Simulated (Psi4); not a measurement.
**Geometry relaxation of AsH3 (part 1 of 4)**

The run: geometry relaxation of AsH3, SMILES [AsH3]. Method and program: HF/aug-pcseg-1, RHF (Psi4 1.11).

The geometry comes from this level: PBE0-D4/def2-TZVP.

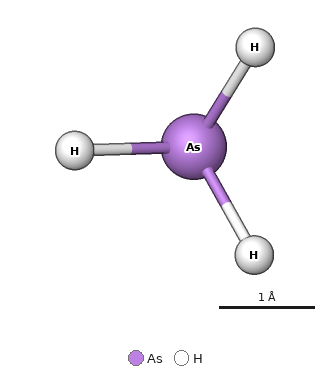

*The input geometry (ball-and-stick view, seen on its broad side).*

Bond lengths as drawn: As–H 1.52 Å.

**Input file (calc.inp)**
```
memory 1600 mb

molecule m {
  As    -0.215800     0.487600    -0.346000
  H      0.349900     0.630300     1.059400
  H     -1.068000    -0.705500     0.061100
  H      0.933900    -0.412500    -0.774500
  symmetry c1
}

set {
  basis aug-pcseg-1
  reference rhf
  puream true
  scf_type pk
  g_convergence gau_tight
  geom_maxiter 50
}

optimize('hf')
```

Command:
```bash
psi4 calc.inp calc.out -n 1
```

**Log**
```
Psi4 1.11 release

gradient() will perform analytic gradient computation.

   => Loading Basis Set <=

    Name: AUG-PCSEG-1
    Role: ORBITAL
    Keyword: BASIS

         ---------------------------------------------------------
                                   SCF
                              RHF Reference
                        1 Threads,   1525 MiB Core
         ---------------------------------------------------------

  ==> Geometry <==

    Molecular point group: c1
    Full point group: C1

    Geometry (in Angstrom), charge = 0, multiplicity = 1:

       Center              X                  Y                   Z               Mass
    ------------   -----------------  -----------------  -----------------  -----------------
         AS          -0.011161123744     0.025219846923    -0.017895036217    74.921594570000
         H            0.554538876256     0.167919846923     1.387504963783     1.007825032230
         H           -0.863361123744    -1.167880153077     0.389204963783     1.007825032230
         H            1.138538876256    -0.874880153077    -0.446395036217     1.007825032230

  Running in c1 symmetry.

  Rotational constants: A =      3.74442  B =      3.74426  C =      3.49086 [cm^-1]
  Rotational constants: A = 112254.75169  B = 112250.16875  C = 104653.23335 [MHz]
  Nuclear repulsion =   35.153177936618192

  Charge       = 0
  Multiplicity = 1
  Electrons    = 36
  Nalpha       = 18
  Nbeta        = 18

  ==> Algorithm <==

  SCF Algorithm Type is PK.
  DIIS enabled.
  MOM disabled.
  Fractional occupation disabled.
  Guess Type is SAD.
  Energy threshold   = 1.00e-08
  Density threshold  = 1.00e-08
  Integral threshold = 1.00e-12

  ==> Primary Basis <==

  Basis Set: AUG-PCSEG-1
    Blend: AUG-PCSEG-1
    Number of shells: 29
    Number of basis functions: 63
    Number of Cartesian functions: 66
    Spherical Harmonics?: true
    Max angular momentum: 2

  ==> Integral Setup <==

  Using in-core PK algorithm.
   Calculation information:
      Number of atoms:                   4
      Number of AO shells:              29
      Number of primitives:             56
      Number of atomic orbitals:        66
      Number of basis functions:        63

      Integral cutoff                 1.00e-12
      Number of threads:                 1

  Performing in-core PK
  Using 4066272 doubles for integral storage.
  We computed 94830 shell quartets total.
  Whereas there are 94830 unique shell quartets.

  ==> DiskJK: Disk-Based J/K Matrices <==

    J tasked:                  Yes
    K tasked:                  Yes
    wK tasked:                  No
    Memory [MiB]:             1144
    Schwarz Cutoff:          1E-12

  Minimum eigenvalue in the overlap matrix is 1.8900124566E-03.
  Reciprocal condition number of the overlap matrix is 2.6646495429E-04.
    Using symmetric orthogonalization.

  ==> Pre-Iterations <==

  SCF Guess: Superposition of Atomic Densities via on-the-fly atomic UHF (no occupation information).

   -------------------------
    Irrep   Nso     Nmo
   -------------------------
     A         63      63
   -------------------------
    Total      63      63
   -------------------------

  ==> Iterations <==

                        Total Energy        Delta E     RMS |[F,P]|

   @RHF iter SAD: -2231.80573147624273   -2.23181e+03   0.00000e+00
   @RHF iter   1: -2235.11323519438020   -3.30750e+00   1.65017e-02 ADIIS/DIIS
   @RHF iter   2: -2235.58102402909662   -4.67789e-01   5.70821e-03 ADIIS/DIIS
   @RHF iter   3: -2235.63792772688612   -5.69037e-02   4.90336e-04 ADIIS/DIIS
   @RHF iter   4: -2235.63950987787621   -1.58215e-03   1.15811e-04 ADIIS/DIIS
   @RHF iter   5: -2235.63963312647866   -1.23249e-04   1.77045e-05 DIIS
   @RHF iter   6: -2235.63963532481011   -2.19833e-06   1.98922e-06 DIIS
   @RHF iter   7: -2235.63963535042558   -2.56155e-08   2.09050e-07 DIIS
   @RHF iter   8: -2235.63963535068615   -2.60570e-10   3.90607e-08 DIIS
   @RHF iter   9: -2235.63963535069252   -6.36646e-12   9.10446e-09 DIIS
  Energy and wave function converged.

  ==> Post-Iterations <==

    Orbital Energies [Eh]
    ---------------------

    Doubly Occupied:

       1A   -432.491275     2A    -56.249889     3A    -50.135850
       4A    -50.135850     5A    -50.135275     6A     -8.013248
       7A     -5.892923     8A     -5.892923     9A     -5.889083
      10A     -2.128327    11A     -2.128327    12A     -2.123457
      13A     -2.123457    14A     -2.120261    15A     -0.831907
      16A     -0.495639    17A     -0.495634    18A     -0.381732

    Virtual:

      19A      0.028869    20A      0.057843    21A      0.057843
      22A      0.078711    23A      0.080592    24A      0.080593
      25A      0.137125    26A      0.160683    27A      0.160686
      28A      0.187432    29A      0.187433    30A      0.189030
      31A      0.257299    32A      0.257300    33A      0.269495
      34A      0.298435    35A      0.302493    36A      0.302493
      37A      0.307087    38A      0.309297    39A      0.309299
      40A      0.369763    41A      0.380809    42A      0.380811
      43A      0.646522    44A      0.646523    45A      0.648163
      46A      0.703214    47A      0.703215    48A      0.830918
      49A      0.893215    50A      1.003532    51A      1.003537
      52A      1.015995    53A      1.197150    54A      1.197162
      55A      2.113383    56A      2.141679    57A      2.141680
      58A      2.370577    59A      2.370584    60A      2.392479
      61A      2.705154    62A      2.722683    63A      2.722707

    Final Occupation by Irrep:
              A
    DOCC [    18 ]
    NA   [    18 ]
    NB   [    18 ]

  @RHF Final Energy: -2235.63963535069252

   => Energetics <=

    Nuclear Repulsion Energy =             35.1531779366181922
    One-Electron Energy =               -3186.2555092692518883
    Two-Electron Energy =                 915.4626959819408967
    Total Energy =                      -2235.6396353506925152

Computation Completed

Properties will be evaluated at   0.000000,   0.000000,   0.000000 [a0]

Properties computed using the SCF density matrix

 Multipole Moments:

 ------------------------------------------------------------------------------------
     Multipole            Electronic (a.u.)      Nuclear  (a.u.)        Total (a.u.)
 ------------------------------------------------------------------------------------

 L = 1.  Multiply by 2.5417464519 to convert [e a0] to [Debye]
 Dipole X            :         -0.8138460            0.8719188            0.0580728
 Dipole Y            :          1.8389280           -1.9702011           -0.1312731
 Dipole Z            :         -1.3048353            1.3979791            0.0931438
 Magnitude           :                                                    0.1711165

 ------------------------------------------------------------------------------------

	total time  =          1 seconds =       0.02 minutes

         ------------------------------------------------------------
                                   SCF GRAD
         ------------------------------------------------------------

  ==> Geometry <==

    Molecular point group: c1
    Full point group: C1

    Geometry (in Angstrom), charge = 0, multiplicity = 1:

       Center              X                  Y                   Z               Mass
    ------------   -----------------  -----------------  -----------------  -----------------
         AS          -0.011161123744     0.025219846923    -0.017895036217    74.921594570000
         H            0.554538876256     0.167919846923     1.387504963783     1.007825032230
         H           -0.863361123744    -1.167880153077     0.389204963783     1.007825032230
         H            1.138538876256    -0.874880153077    -0.446395036217     1.007825032230

  Nuclear repulsion =   35.153177936618192

  ==> Basis Set <==

  Basis Set: AUG-PCSEG-1
    Blend: AUG-PCSEG-1
    Number of shells: 29
    Number of basis functions: 63
    Number of Cartesian functions: 66
    Spherical Harmonics?: true
    Max angular momentum: 2

  ==> DirectJKGrad: Integral-Direct SCF Gradients <==

    Gradient:                    1
    J tasked:                  Yes
    K tasked:                  Yes
    wK tasked:                  No
    Integrals threads:           1
    Schwarz Cutoff:          1E-12

  -Total Gradient:
     Atom            X                  Y                   Z
    ------   -----------------  -----------------  -----------------
       1       -0.004943857081     0.011146818015    -0.007907600541
       2        0.001866356969    -0.003080918199     0.003395025849
       3        0.000733741623    -0.004144825160     0.002593181201
       4        0.002343758490    -0.003921074656     0.001919393489

	total time  =          0 seconds =       0.00 minutes

    			-----------------------------------------

    			 OPTKING 3.0: for geometry optimizations

    			        with contributions from

    			-----------------------------------------

	                            ===> Fragment 1 <==

	 Z (Atomic Numbers)          Masses                          Geom
	      33.000000            74.921595         -0.02109147  0.04765860 -0.03381672
	       1.000000             1.007825          1.04792660  0.31732252  2.62200438
	       1.000000             1.007825         -1.63151607 -2.20697364  0.73549079
	       1.000000             1.007825          2.15152666 -1.65328388 -0.84356436

	 - Coordinate -           - BOHR/RAD -       - ANG/DEG -
	 R(1,2)           =         2.875570           1.521686
	 R(1,3)           =         2.875529           1.521665
	 R(1,4)           =         2.875616           1.521710
	 B(2,1,3)         =         1.605442          91.985068
	 B(2,1,4)         =         1.605470          91.986650
	 B(3,1,4)         =         1.605485          91.987533
	 O(2,1,3,4)       =         1.520897          87.140951
	 O(3,1,2,4)       =        -1.520886         -87.140338
	 O(4,1,2,3)       =         1.520867          87.139240

	        --- Internal Coordinate Step in ANG or DEG, aJ/ANG or AJ/DEG ---
	-------------------------------------------------------------------------------
	           Coordinate      Previous         Force          Change          New
	           ----------      --------        ------          ------        ------
	               R(1,2)       1.52169       -0.02917       -0.01172       1.50997
	               R(1,3)       1.52166       -0.02910       -0.01169       1.50997
	               R(1,4)       1.52171       -0.02924       -0.01175       1.50996
	             B(2,1,3)      91.98507        0.00017        0.60344      92.58851
	             B(2,1,4)      91.98665        0.00017        0.60162      92.58827
	             B(3,1,4)      91.98753        0.00017        0.60076      92.58829
	           O(2,1,3,4)      87.14095       -0.00025       -0.88845      86.25250
	           O(3,1,2,4)     -87.14034        0.00025        0.88785     -86.25249
	           O(4,1,2,3)      87.13924       -0.00025       -0.88659      86.25265
	-------------------------------------------------------------------------------

	                                 ==> Convergence Check <==

	Measures of convergence in internal coordinates in au.

	Criteria marked as inactive (o), active & met (*), and active & unmet ( ).

	----------------------------------------------------------------------------------------------~
	   Step    Total Energy     Delta E     Max Force     RMS Force      Max Disp      RMS Disp   ~
	----------------------------------------------------------------------------------------------~
	  Convergence Criteria              o    1.50e-05 *    1.00e-05 *    6.00e-05 *    4.00e-05 *~
	----------------------------------------------------------------------------------------------~
	     1   -2235.63963535   -2.24e+03 o    3.55e-03      3.10e-03      2.22e-02      1.67e-02    ~
	----------------------------------------------------------------------------------------------

Next Geometry in Ang
	Fragment 1 (Ang)

	   As  -0.0070603416   0.0159812749  -0.0113340973
	    H   0.5524516592   0.1688885516   1.3827866791
	    H  -0.8616785972  -1.1633673007   0.3871454251
	    H   1.1348427846  -0.8711231380  -0.4461781518

    Structure for next step:
    Molecular point group: c1
    Full point group: C1

    Geometry (in Angstrom), charge = 0, multiplicity = 1:

    AS          -0.010949032284     0.024742030214    -0.017555706045
    H            0.548562968520     0.177649306886     1.376565070394
    H           -0.865567287919    -1.154606545408     0.380923816389
    H            1.130954093873    -0.862362382706    -0.452399760582

gradient() will perform analytic gradient computation.

  ==> Geometry <==

    Molecular point group: c1
    Full point group: C1

    Geometry (in Angstrom), charge = 0, multiplicity = 1:

       Center              X                  Y                   Z               Mass
    ------------   -----------------  -----------------  -----------------  -----------------
         AS          -0.010949032284     0.024742030214    -0.017555706045    74.921594570000
         H            0.548562968520     0.177649306886     1.376565070394     1.007825032230
         H           -0.865567287919    -1.154606545408     0.380923816389     1.007825032230
         H            1.130954093873    -0.862362382706    -0.452399760582     1.007825032230

  Running in c1 symmetry.

  Rotational constants: A =      3.82188  B =      3.82185  C =      3.50964 [cm^-1]
  Rotational constants: A = 114577.05440  B = 114576.19311  C = 105216.41125 [MHz]
  Nuclear repulsion =   35.422313670205661

  Charge       = 0
  Multiplicity = 1
  Electrons    = 36
  Nalpha       = 18
  Nbeta        = 18

  ==> Algorithm <==

  SCF Algorithm Type is PK.
  DIIS enabled.
  MOM disabled.
  Fractional occupation disabled.
  Guess Type is READ.
  Energy threshold   = 1.00e-08
  Density threshold  = 1.00e-08
  Integral threshold = 1.00e-12

   => Loading Basis Set <=

    Name: AUG-PCSEG-1
    Role: ORBITAL
    Keyword: BASIS

  Reading orbitals from file scr/calc.m.21460.180.npy, no projection.

  ==> DiskJK: Disk-Based J/K Matrices <==

    J tasked:                  Yes
    K tasked:                  Yes
    wK tasked:                  No
    Memory [MiB]:             1144
    Schwarz Cutoff:          1E-12

  Minimum eigenvalue in the overlap matrix is 1.8336365822E-03.
  Reciprocal condition number of the overlap matrix is 2.5811388227E-04.
    Using symmetric orthogonalization.

  ==> Pre-Iterations <==

  SCF Guess: Orbitals guess was supplied from a previous computation.
```

Cost: the Psi4 run behind this (4 atoms in its input, 3 SCF iterations) took 9.6 s on one thread of Intel Xeon 6975P-C (Granite Rapids). The host was shared with other jobs, which can slow a run.
